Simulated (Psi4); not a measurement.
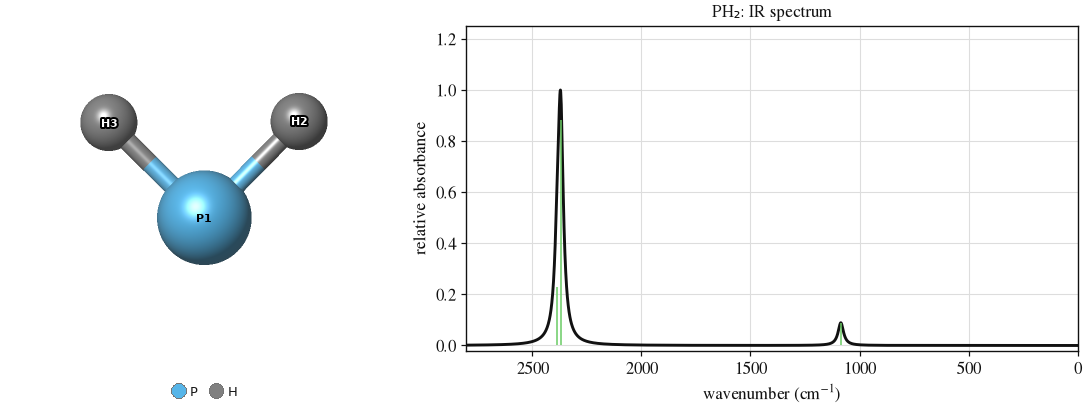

Infrared spectrum of PH₂, SMILES [PH2], doublet. Unscaled harmonic wavenumbers and double-harmonic intensities, M06-L/def2-TZVPD, Psi4 1.11, at a geometry relaxed at this level, isolated molecule. Lorentzian lines of 30 cm⁻¹ full width. Close modes add up in the curve.

Question: List the modes.

Answer:
| cm⁻¹ | km/mol |
| --- | --- |
| 1085.7 | 19.4 |
| 2370.9 | 192.6 |
| 2386.1 | 49.8 |

The Psi4 run behind this (3 atoms in its input) needed 58 s on one thread of Intel Xeon at 2.7 GHz. Launch command: `psi4 -n 1 calc.in calc.out`. The host was shared with other jobs.
